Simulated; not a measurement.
# Run report: CH8Si2, molecular dynamics (part 1 of 2)

CH8Si2, computed with RKS r2SCAN-D4/6-31G*.

It belongs to a series of runs on one base structure; here: dynamics from the last frame of an earlier run. Figures and captions count atoms from 1; the log counts them from 0 in places.

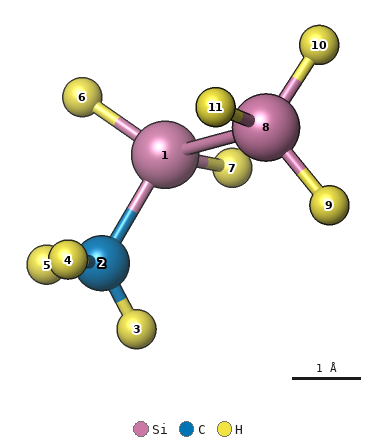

*The input geometry (ball-and-stick view, seen at an oblique angle; atoms are numbered from 1 in the order of the input).*

Bond lengths as drawn: C–H 1.12 Å, C–Si 1.89 Å, H–Si 1.50 to 1.61 Å and Si–Si 2.33 Å.

**The input**
```yaml
crystal:
  periodic: [false, false, false]
  atoms:
    - { symbol: Si, position_ang: [-0.152813, 0.107776, 0.029894] }
    - { symbol: C, position_ang: [0.159689, -0.04341, 1.888003] }
    - { symbol: H, position_ang: [-0.700923, 0.032284, 2.598445] }
    - { symbol: H, position_ang: [0.798796, -0.939284, 2.087891] }
    - { symbol: H, position_ang: [0.7803, 0.844966, 2.157049] }
    - { symbol: H, position_ang: [1.191896, 0.911715, -0.354939] }
    - { symbol: H, position_ang: [-1.314368, 1.031189, -0.229618] }
    - { symbol: Si, position_ang: [-1.091746, -1.870898, -0.77576] }
    - { symbol: H, position_ang: [-2.345761, -2.245937, -0.033688] }
    - { symbol: H, position_ang: [-1.416997, -1.649033, -2.226201] }
    - { symbol: H, position_ang: [-0.093392, -2.984604, -0.69753] }
basis:
  gaussian: { orbitals: "6-31G*" }
hamiltonian:
  xc: r2scan
  dispersion: d4
md:
  timestep: 0.5
  n_steps: 150
  ensemble: nvt_langevin
  temperature: 500.0
  initial_velocities: maxwell_boltzmann
  seed: 873839
  friction: 0.001
  masses: [{ species: H, mass: 2.014 }]
```

Command:
```bash
dft run input.yaml --threads 1 --pin off --max-ram 2048MiB --backend cpu --events-out ev --progress --plain --runs-dir out
```

**The program's output**
```
Engine: dft, x86_64-unknown-linux-gnu
Functional definition: r2SCAN
  parameter k0 = 0.174
  parameter k1 = 0.065
  parameter a1 = 4.9479
  exchange = r2scan_x(k0 = k0, k1 = k1, a1 = a1)
  correlation = r2scan_c
939 factors; their error is unknown
mean field evaluation 1: about -16914.5476 eV, gradient 4.2e1 eV
mean field evaluation 2: about -16910.5935 eV, gradient 5.4e1 eV
mean field evaluation 4: about -16918.9037 eV, gradient 1.2e0 eV
mean field evaluation 8: about -16918.8218 eV, gradient 1.8e-1 eV
mean field evaluation 16: about -16918.8219 eV, gradient 8.3e-6 eV
mean field -16918.82192410 eV, -621.7552377213 hartree, gradient 8.2e-6 eV, S^2 0.000000; 0 other end points of the search recorded, 0 dependent functions left out
the calculation of the forces begins
reference -16918.82193476 eV, -621.7552381131 hartree; 21, 21 occupied and 48, 48 virtual orbitals, 939 factors
md step     0: t =     0.00 fs  T =   454.5 K  F+E_penalty+E_count = -16918.87225963 eV  E_kin = 0.646300 eV  (25 SCF iters)
these checks for a lower state are left out or cut short: starts, cluster_reference, orbital_swaps, neighbouring_geometries, increment
939 factors; their error is unknown
mean field -16918.84572002 eV, -621.7561122051 hartree, gradient 1.6e-5 eV, S^2 0.000000; 0 other end points of the search recorded, 0 dependent functions left out
the calculation of the forces begins
reference -16918.84573068 eV, -621.7561125968 hartree; 21, 21 occupied and 48, 48 virtual orbitals, 939 factors
md step     1: t =     0.50 fs  T =   467.4 K  F+E_penalty+E_count = -16918.89608092 eV  E_kin = 0.664637 eV  (28 SCF iters)
[... from here on the SCF iterations and repeated set-up lines of each step are left out, up to the last step ...]
md step     2: t =     1.00 fs  T =   478.6 K  F+E_penalty+E_count = -16918.91080823 eV  E_kin = 0.680440 eV  (27 SCF iters)
md step     3: t =     1.50 fs  T =   480.6 K  F+E_penalty+E_count = -16918.91725125 eV  E_kin = 0.683385 eV  (28 SCF iters)
md step     4: t =     2.00 fs  T =   492.1 K  F+E_penalty+E_count = -16918.91771601 eV  E_kin = 0.699752 eV  (28 SCF iters)
md step     5: t =     2.50 fs  T =   486.4 K  F+E_penalty+E_count = -16918.91427646 eV  E_kin = 0.691590 eV  (28 SCF iters)
md step     6: t =     3.00 fs  T =   488.0 K  F+E_penalty+E_count = -16918.90992309 eV  E_kin = 0.693862 eV  (28 SCF iters)
md step     7: t =     3.50 fs  T =   496.6 K  F+E_penalty+E_count = -16918.90784874 eV  E_kin = 0.706099 eV  (28 SCF iters)
md step     8: t =     4.00 fs  T =   499.1 K  F+E_penalty+E_count = -16918.91027940 eV  E_kin = 0.709614 eV  (27 SCF iters)
md step     9: t =     4.50 fs  T =   504.6 K  F+E_penalty+E_count = -16918.91823822 eV  E_kin = 0.717532 eV  (28 SCF iters)
md step    10: t =     5.00 fs  T =   513.5 K  F+E_penalty+E_count = -16918.93176988 eV  E_kin = 0.730092 eV  (27 SCF iters)
md step    11: t =     5.50 fs  T =   524.0 K  F+E_penalty+E_count = -16918.95000367 eV  E_kin = 0.745095 eV  (28 SCF iters)
md step    12: t =     6.00 fs  T =   542.1 K  F+E_penalty+E_count = -16918.97000815 eV  E_kin = 0.770790 eV  (28 SCF iters)
md step    13: t =     6.50 fs  T =   550.2 K  F+E_penalty+E_count = -16918.98843035 eV  E_kin = 0.782312 eV  (28 SCF iters)
md step    14: t =     7.00 fs  T =   560.4 K  F+E_penalty+E_count = -16919.00263705 eV  E_kin = 0.796756 eV  (28 SCF iters)
md step    15: t =     7.50 fs  T =   567.9 K  F+E_penalty+E_count = -16919.01061315 eV  E_kin = 0.807505 eV  (28 SCF iters)
md step    16: t =     8.00 fs  T =   569.1 K  F+E_penalty+E_count = -16919.01210179 eV  E_kin = 0.809167 eV  (27 SCF iters)
md step    17: t =     8.50 fs  T =   565.1 K  F+E_penalty+E_count = -16919.00851231 eV  E_kin = 0.803559 eV  (28 SCF iters)
md step    18: t =     9.00 fs  T =   559.7 K  F+E_penalty+E_count = -16919.00109297 eV  E_kin = 0.795866 eV  (24 SCF iters)
md step    19: t =     9.50 fs  T =   546.4 K  F+E_penalty+E_count = -16918.99301636 eV  E_kin = 0.776847 eV  (28 SCF iters)
md step    20: t =    10.00 fs  T =   540.4 K  F+E_penalty+E_count = -16918.98929951 eV  E_kin = 0.768306 eV  (28 SCF iters)
md step    21: t =    10.50 fs  T =   541.0 K  F+E_penalty+E_count = -16918.99347609 eV  E_kin = 0.769270 eV  (28 SCF iters)
md step    22: t =    11.00 fs  T =   551.1 K  F+E_penalty+E_count = -16919.00781908 eV  E_kin = 0.783637 eV  (27 SCF iters)
md step    23: t =    11.50 fs  T =   559.1 K  F+E_penalty+E_count = -16919.03032090 eV  E_kin = 0.794902 eV  (27 SCF iters)
md step    24: t =    12.00 fs  T =   568.8 K  F+E_penalty+E_count = -16919.05588996 eV  E_kin = 0.808807 eV  (27 SCF iters)
md step    25: t =    12.50 fs  T =   580.0 K  F+E_penalty+E_count = -16919.07924065 eV  E_kin = 0.824620 eV  (28 SCF iters)
md step    26: t =    13.00 fs  T =   591.2 K  F+E_penalty+E_count = -16919.09564800 eV  E_kin = 0.840638 eV  (28 SCF iters)
md step    27: t =    13.50 fs  T =   588.9 K  F+E_penalty+E_count = -16919.10239782 eV  E_kin = 0.837396 eV  (28 SCF iters)
md step    28: t =    14.00 fs  T =   577.5 K  F+E_penalty+E_count = -16919.09895740 eV  E_kin = 0.821097 eV  (28 SCF iters)
md step    29: t =    14.50 fs  T =   567.1 K  F+E_penalty+E_count = -16919.08513715 eV  E_kin = 0.806329 eV  (28 SCF iters)
md step    30: t =    15.00 fs  T =   550.4 K  F+E_penalty+E_count = -16919.06124247 eV  E_kin = 0.782542 eV  (27 SCF iters)
md step    31: t =    15.50 fs  T =   526.3 K  F+E_penalty+E_count = -16919.02877405 eV  E_kin = 0.748276 eV  (28 SCF iters)
md step    32: t =    16.00 fs  T =   486.6 K  F+E_penalty+E_count = -16918.99074274 eV  E_kin = 0.691843 eV  (28 SCF iters)
md step    33: t =    16.50 fs  T =   463.9 K  F+E_penalty+E_count = -16918.94996585 eV  E_kin = 0.659546 eV  (28 SCF iters)
md step    34: t =    17.00 fs  T =   441.5 K  F+E_penalty+E_count = -16918.90897504 eV  E_kin = 0.627788 eV  (28 SCF iters)
md step    35: t =    17.50 fs  T =   411.1 K  F+E_penalty+E_count = -16918.87076410 eV  E_kin = 0.584581 eV  (28 SCF iters)
md step    36: t =    18.00 fs  T =   389.6 K  F+E_penalty+E_count = -16918.83814420 eV  E_kin = 0.553959 eV  (26 SCF iters)
md step    37: t =    18.50 fs  T =   375.6 K  F+E_penalty+E_count = -16918.81459919 eV  E_kin = 0.534037 eV  (28 SCF iters)
md step    38: t =    19.00 fs  T =   364.0 K  F+E_penalty+E_count = -16918.80401775 eV  E_kin = 0.517513 eV  (28 SCF iters)
md step    39: t =    19.50 fs  T =   369.5 K  F+E_penalty+E_count = -16918.80844192 eV  E_kin = 0.525374 eV  (28 SCF iters)
md step    40: t =    20.00 fs  T =   388.2 K  F+E_penalty+E_count = -16918.82737268 eV  E_kin = 0.551934 eV  (27 SCF iters)
md step    41: t =    20.50 fs  T =   403.3 K  F+E_penalty+E_count = -16918.85698171 eV  E_kin = 0.573466 eV  (28 SCF iters)
md step    42: t =    21.00 fs  T =   419.5 K  F+E_penalty+E_count = -16918.89157252 eV  E_kin = 0.596405 eV  (28 SCF iters)
md step    43: t =    21.50 fs  T =   433.5 K  F+E_penalty+E_count = -16918.92413720 eV  E_kin = 0.616447 eV  (28 SCF iters)
md step    44: t =    22.00 fs  T =   453.8 K  F+E_penalty+E_count = -16918.94833597 eV  E_kin = 0.645212 eV  (28 SCF iters)
md step    45: t =    22.50 fs  T =   466.2 K  F+E_penalty+E_count = -16918.95977968 eV  E_kin = 0.662827 eV  (28 SCF iters)
md step    46: t =    23.00 fs  T =   463.6 K  F+E_penalty+E_count = -16918.95626314 eV  E_kin = 0.659182 eV  (28 SCF iters)
md step    47: t =    23.50 fs  T =   446.9 K  F+E_penalty+E_count = -16918.93864160 eV  E_kin = 0.635384 eV  (27 SCF iters)
md step    48: t =    24.00 fs  T =   432.1 K  F+E_penalty+E_count = -16918.91058686 eV  E_kin = 0.614403 eV  (28 SCF iters)
md step    49: t =    24.50 fs  T =   414.0 K  F+E_penalty+E_count = -16918.87829700 eV  E_kin = 0.588582 eV  (28 SCF iters)
md step    50: t =    25.00 fs  T =   390.0 K  F+E_penalty+E_count = -16918.84770333 eV  E_kin = 0.554462 eV  (28 SCF iters)
md step    51: t =    25.50 fs  T =   382.2 K  F+E_penalty+E_count = -16918.82415206 eV  E_kin = 0.543466 eV  (28 SCF iters)
md step    52: t =    26.00 fs  T =   379.2 K  F+E_penalty+E_count = -16918.81048478 eV  E_kin = 0.539150 eV  (28 SCF iters)
md step    53: t =    26.50 fs  T =   369.9 K  F+E_penalty+E_count = -16918.80495379 eV  E_kin = 0.525887 eV  (28 SCF iters)
md step    54: t =    27.00 fs  T =   371.1 K  F+E_penalty+E_count = -16918.80355060 eV  E_kin = 0.527666 eV  (28 SCF iters)
md step    55: t =    27.50 fs  T =   367.2 K  F+E_penalty+E_count = -16918.80206992 eV  E_kin = 0.522096 eV  (26 SCF iters)
md step    56: t =    28.00 fs  T =   358.9 K  F+E_penalty+E_count = -16918.79910761 eV  E_kin = 0.510348 eV  (27 SCF iters)
md step    57: t =    28.50 fs  T =   358.9 K  F+E_penalty+E_count = -16918.79353318 eV  E_kin = 0.510280 eV  (28 SCF iters)
md step    58: t =    29.00 fs  T =   357.7 K  F+E_penalty+E_count = -16918.78540115 eV  E_kin = 0.508668 eV  (28 SCF iters)
md step    59: t =    29.50 fs  T =   358.1 K  F+E_penalty+E_count = -16918.77661433 eV  E_kin = 0.509160 eV  (28 SCF iters)
md step    60: t =    30.00 fs  T =   345.7 K  F+E_penalty+E_count = -16918.76739082 eV  E_kin = 0.491576 eV  (28 SCF iters)
md step    61: t =    30.50 fs  T =   341.7 K  F+E_penalty+E_count = -16918.75903495 eV  E_kin = 0.485901 eV  (27 SCF iters)
md step    62: t =    31.00 fs  T =   340.1 K  F+E_penalty+E_count = -16918.75223828 eV  E_kin = 0.483520 eV  (27 SCF iters)
md step    63: t =    31.50 fs  T =   333.0 K  F+E_penalty+E_count = -16918.74603476 eV  E_kin = 0.473505 eV  (28 SCF iters)
md step    64: t =    32.00 fs  T =   319.7 K  F+E_penalty+E_count = -16918.74061321 eV  E_kin = 0.454506 eV  (28 SCF iters)
md step    65: t =    32.50 fs  T =   315.4 K  F+E_penalty+E_count = -16918.73827920 eV  E_kin = 0.448507 eV  (27 SCF iters)
md step    66: t =    33.00 fs  T =   318.3 K  F+E_penalty+E_count = -16918.73986022 eV  E_kin = 0.452552 eV  (27 SCF iters)
md step    67: t =    33.50 fs  T =   324.2 K  F+E_penalty+E_count = -16918.74648176 eV  E_kin = 0.460928 eV  (27 SCF iters)
md step    68: t =    34.00 fs  T =   333.3 K  F+E_penalty+E_count = -16918.75972069 eV  E_kin = 0.473963 eV  (27 SCF iters)
md step    69: t =    34.50 fs  T =   348.7 K  F+E_penalty+E_count = -16918.77888675 eV  E_kin = 0.495852 eV  (28 SCF iters)
md step    70: t =    35.00 fs  T =   365.3 K  F+E_penalty+E_count = -16918.80222738 eV  E_kin = 0.519424 eV  (28 SCF iters)
md step    71: t =    35.50 fs  T =   386.8 K  F+E_penalty+E_count = -16918.82587483 eV  E_kin = 0.549933 eV  (28 SCF iters)
md step    72: t =    36.00 fs  T =   397.6 K  F+E_penalty+E_count = -16918.84538966 eV  E_kin = 0.565377 eV  (28 SCF iters)
md step    73: t =    36.50 fs  T =   404.6 K  F+E_penalty+E_count = -16918.85684323 eV  E_kin = 0.575279 eV  (28 SCF iters)
md step    74: t =    37.00 fs  T =   400.4 K  F+E_penalty+E_count = -16918.85638364 eV  E_kin = 0.569380 eV  (25 SCF iters)
md step    75: t =    37.50 fs  T =   385.0 K  F+E_penalty+E_count = -16918.84268845 eV  E_kin = 0.547370 eV  (27 SCF iters)
md step    76: t =    38.00 fs  T =   366.4 K  F+E_penalty+E_count = -16918.81721495 eV  E_kin = 0.520969 eV  (28 SCF iters)
md step    77: t =    38.50 fs  T =   344.9 K  F+E_penalty+E_count = -16918.78587397 eV  E_kin = 0.490435 eV  (27 SCF iters)
md step    78: t =    39.00 fs  T =   323.5 K  F+E_penalty+E_count = -16918.75667313 eV  E_kin = 0.459975 eV  (27 SCF iters)
md step    79: t =    39.50 fs  T =   310.5 K  F+E_penalty+E_count = -16918.73847728 eV  E_kin = 0.441539 eV  (28 SCF iters)
md step    80: t =    40.00 fs  T =   303.8 K  F+E_penalty+E_count = -16918.73954811 eV  E_kin = 0.431969 eV  (28 SCF iters)
md step    81: t =    40.50 fs  T =   318.4 K  F+E_penalty+E_count = -16918.76293289 eV  E_kin = 0.452660 eV  (28 SCF iters)
md step    82: t =    41.00 fs  T =   347.9 K  F+E_penalty+E_count = -16918.80625189 eV  E_kin = 0.494632 eV  (28 SCF iters)
md step    83: t =    41.50 fs  T =   391.9 K  F+E_penalty+E_count = -16918.86262092 eV  E_kin = 0.557203 eV  (28 SCF iters)
md step    84: t =    42.00 fs  T =   431.2 K  F+E_penalty+E_count = -16918.92238176 eV  E_kin = 0.613155 eV  (28 SCF iters)
md step    85: t =    42.50 fs  T =   475.7 K  F+E_penalty+E_count = -16918.97747998 eV  E_kin = 0.676414 eV  (27 SCF iters)
md step    86: t =    43.00 fs  T =   507.2 K  F+E_penalty+E_count = -16919.02268825 eV  E_kin = 0.721187 eV  (28 SCF iters)
md step    87: t =    43.50 fs  T =   528.1 K  F+E_penalty+E_count = -16919.05516786 eV  E_kin = 0.750932 eV  (28 SCF iters)
md step    88: t =    44.00 fs  T =   553.7 K  F+E_penalty+E_count = -16919.07366242 eV  E_kin = 0.787298 eV  (28 SCF iters)
md step    89: t =    44.50 fs  T =   552.1 K  F+E_penalty+E_count = -16919.07726962 eV  E_kin = 0.784955 eV  (28 SCF iters)
md step    90: t =    45.00 fs  T =   554.8 K  F+E_penalty+E_count = -16919.06835687 eV  E_kin = 0.788897 eV  (27 SCF iters)
md step    91: t =    45.50 fs  T =   540.8 K  F+E_penalty+E_count = -16919.04946854 eV  E_kin = 0.768958 eV  (28 SCF iters)
md step    92: t =    46.00 fs  T =   525.7 K  F+E_penalty+E_count = -16919.02250512 eV  E_kin = 0.747478 eV  (28 SCF iters)
md step    93: t =    46.50 fs  T =   509.3 K  F+E_penalty+E_count = -16918.99020917 eV  E_kin = 0.724170 eV  (26 SCF iters)
md step    94: t =    47.00 fs  T =   488.4 K  F+E_penalty+E_count = -16918.95568139 eV  E_kin = 0.694460 eV  (27 SCF iters)
md step    95: t =    47.50 fs  T =   462.9 K  F+E_penalty+E_count = -16918.92281145 eV  E_kin = 0.658127 eV  (28 SCF iters)
md step    96: t =    48.00 fs  T =   439.6 K  F+E_penalty+E_count = -16918.89505058 eV  E_kin = 0.625096 eV  (28 SCF iters)
md step    97: t =    48.50 fs  T =   424.6 K  F+E_penalty+E_count = -16918.87464734 eV  E_kin = 0.603786 eV  (28 SCF iters)
md step    98: t =    49.00 fs  T =   407.3 K  F+E_penalty+E_count = -16918.86352806 eV  E_kin = 0.579080 eV  (28 SCF iters)
md step    99: t =    49.50 fs  T =   405.2 K  F+E_penalty+E_count = -16918.86202481 eV  E_kin = 0.576101 eV  (28 SCF iters)
md step   100: t =    50.00 fs  T =   403.7 K  F+E_penalty+E_count = -16918.86815260 eV  E_kin = 0.573960 eV  (28 SCF iters)
md step   101: t =    50.50 fs  T =   412.8 K  F+E_penalty+E_count = -16918.87975235 eV  E_kin = 0.586985 eV  (28 SCF iters)
md step   102: t =    51.00 fs  T =   419.6 K  F+E_penalty+E_count = -16918.89231499 eV  E_kin = 0.596602 eV  (27 SCF iters)
md step   103: t =    51.50 fs  T =   438.4 K  F+E_penalty+E_count = -16918.90093190 eV  E_kin = 0.623305 eV  (28 SCF iters)
md step   104: t =    52.00 fs  T =   439.3 K  F+E_penalty+E_count = -16918.90195729 eV  E_kin = 0.624676 eV  (28 SCF iters)
md step   105: t =    52.50 fs  T =   431.6 K  F+E_penalty+E_count = -16918.89273433 eV  E_kin = 0.613730 eV  (27 SCF iters)
md step   106: t =    53.00 fs  T =   420.0 K  F+E_penalty+E_count = -16918.87372388 eV  E_kin = 0.597184 eV  (28 SCF iters)
md step   107: t =    53.50 fs  T =   400.4 K  F+E_penalty+E_count = -16918.84863773 eV  E_kin = 0.569322 eV  (28 SCF iters)
md step   108: t =    54.00 fs  T =   384.2 K  F+E_penalty+E_count = -16918.82221435 eV  E_kin = 0.546243 eV  (28 SCF iters)
md step   109: t =    54.50 fs  T =   369.5 K  F+E_penalty+E_count = -16918.79985881 eV  E_kin = 0.525394 eV  (28 SCF iters)
md step   110: t =    55.00 fs  T =   363.4 K  F+E_penalty+E_count = -16918.78645487 eV  E_kin = 0.516715 eV  (28 SCF iters)
md step   111: t =    55.50 fs  T =   362.7 K  F+E_penalty+E_count = -16918.78284298 eV  E_kin = 0.515663 eV  (28 SCF iters)
md step   112: t =    56.00 fs  T =   367.2 K  F+E_penalty+E_count = -16918.78577854 eV  E_kin = 0.522119 eV  (25 SCF iters)
md step   113: t =    56.50 fs  T =   369.8 K  F+E_penalty+E_count = -16918.78886496 eV  E_kin = 0.525827 eV  (28 SCF iters)
md step   114: t =    57.00 fs  T =   365.4 K  F+E_penalty+E_count = -16918.78663351 eV  E_kin = 0.519479 eV  (28 SCF iters)
md step   115: t =    57.50 fs  T =   357.6 K  F+E_penalty+E_count = -16918.77499734 eV  E_kin = 0.508398 eV  (28 SCF iters)
md step   116: t =    58.00 fs  T =   342.6 K  F+E_penalty+E_count = -16918.75253066 eV  E_kin = 0.487173 eV  (28 SCF iters)
md step   117: t =    58.50 fs  T =   319.5 K  F+E_penalty+E_count = -16918.72045235 eV  E_kin = 0.454243 eV  (28 SCF iters)
md step   118: t =    59.00 fs  T =   279.9 K  F+E_penalty+E_count = -16918.68074318 eV  E_kin = 0.397913 eV  (28 SCF iters)
md step   119: t =    59.50 fs  T =   249.0 K  F+E_penalty+E_count = -16918.63675878 eV  E_kin = 0.354055 eV  (28 SCF iters)
md step   120: t =    60.00 fs  T =   220.8 K  F+E_penalty+E_count = -16918.59272880 eV  E_kin = 0.313929 eV  (26 SCF iters)
md step   121: t =    60.50 fs  T =   193.9 K  F+E_penalty+E_count = -16918.55270657 eV  E_kin = 0.275702 eV  (27 SCF iters)
md step   122: t =    61.00 fs  T =   166.0 K  F+E_penalty+E_count = -16918.52109729 eV  E_kin = 0.236032 eV  (27 SCF iters)
md step   123: t =    61.50 fs  T =   152.0 K  F+E_penalty+E_count = -16918.50027264 eV  E_kin = 0.216184 eV  (27 SCF iters)
md step   124: t =    62.00 fs  T =   147.2 K  F+E_penalty+E_count = -16918.49139241 eV  E_kin = 0.209333 eV  (27 SCF iters)
md step   125: t =    62.50 fs  T =   151.8 K  F+E_penalty+E_count = -16918.49676094 eV  E_kin = 0.215872 eV  (28 SCF iters)
md step   126: t =    63.00 fs  T =   163.2 K  F+E_penalty+E_count = -16918.51615425 eV  E_kin = 0.232080 eV  (28 SCF iters)
md step   127: t =    63.50 fs  T =   184.5 K  F+E_penalty+E_count = -16918.54736208 eV  E_kin = 0.262356 eV  (28 SCF iters)
md step   128: t =    64.00 fs  T =   211.2 K  F+E_penalty+E_count = -16918.58781220 eV  E_kin = 0.300253 eV  (28 SCF iters)
md step   129: t =    64.50 fs  T =   244.5 K  F+E_penalty+E_count = -16918.63363199 eV  E_kin = 0.347600 eV  (28 SCF iters)
md step   130: t =    65.00 fs  T =   271.3 K  F+E_penalty+E_count = -16918.67936872 eV  E_kin = 0.385692 eV  (27 SCF iters)
md step   131: t =    65.50 fs  T =   298.1 K  F+E_penalty+E_count = -16918.71895360 eV  E_kin = 0.423813 eV  (26 SCF iters)
md step   132: t =    66.00 fs  T =   320.1 K  F+E_penalty+E_count = -16918.74625970 eV  E_kin = 0.455081 eV  (26 SCF iters)
md step   133: t =    66.50 fs  T =   330.1 K  F+E_penalty+E_count = -16918.75656606 eV  E_kin = 0.469361 eV  (27 SCF iters)
md step   134: t =    67.00 fs  T =   317.3 K  F+E_penalty+E_count = -16918.74783640 eV  E_kin = 0.451118 eV  (26 SCF iters)
md step   135: t =    67.50 fs  T =   301.2 K  F+E_penalty+E_count = -16918.72156851 eV  E_kin = 0.428205 eV  (26 SCF iters)
md step   136: t =    68.00 fs  T =   280.5 K  F+E_penalty+E_count = -16918.68145095 eV  E_kin = 0.398813 eV  (26 SCF iters)
md step   137: t =    68.50 fs  T =   250.9 K  F+E_penalty+E_count = -16918.63597906 eV  E_kin = 0.356744 eV  (27 SCF iters)
md step   138: t =    69.00 fs  T =   229.4 K  F+E_penalty+E_count = -16918.59680271 eV  E_kin = 0.326121 eV  (27 SCF iters)
md step   139: t =    69.50 fs  T =   214.6 K  F+E_penalty+E_count = -16918.57303004 eV  E_kin = 0.305121 eV  (28 SCF iters)
md step   140: t =    70.00 fs  T =   213.8 K  F+E_penalty+E_count = -16918.57123775 eV  E_kin = 0.304030 eV  (28 SCF iters)
md step   141: t =    70.50 fs  T =   227.2 K  F+E_penalty+E_count = -16918.59347614 eV  E_kin = 0.322988 eV  (28 SCF iters)
md step   142: t =    71.00 fs  T =   265.0 K  F+E_penalty+E_count = -16918.63613468 eV  E_kin = 0.376780 eV  (28 SCF iters)
md step   143: t =    71.50 fs  T =   308.7 K  F+E_penalty+E_count = -16918.69141411 eV  E_kin = 0.438878 eV  (27 SCF iters)
md step   144: t =    72.00 fs  T =   350.2 K  F+E_penalty+E_count = -16918.74974392 eV  E_kin = 0.497922 eV  (26 SCF iters)
md step   145: t =    72.50 fs  T =   382.0 K  F+E_penalty+E_count = -16918.80210092 eV  E_kin = 0.543157 eV  (26 SCF iters)
md step   146: t =    73.00 fs  T =   414.4 K  F+E_penalty+E_count = -16918.84368069 eV  E_kin = 0.589219 eV  (27 SCF iters)
md step   147: t =    73.50 fs  T =   436.5 K  F+E_penalty+E_count = -16918.87273456 eV  E_kin = 0.620611 eV  (28 SCF iters)
md step   148: t =    74.00 fs  T =   443.3 K  F+E_penalty+E_count = -16918.88871314 eV  E_kin = 0.630363 eV  (27 SCF iters)
```

Time and hardware: the r2SCAN-D4/6-31G* dynamics run behind this (11 atoms in its input) took 7.7 min of wall time on one thread of Intel Xeon Platinum 8488C (Sapphire Rapids), with a peak memory of 0.14 GiB. The host was shared, and the program was a development build.
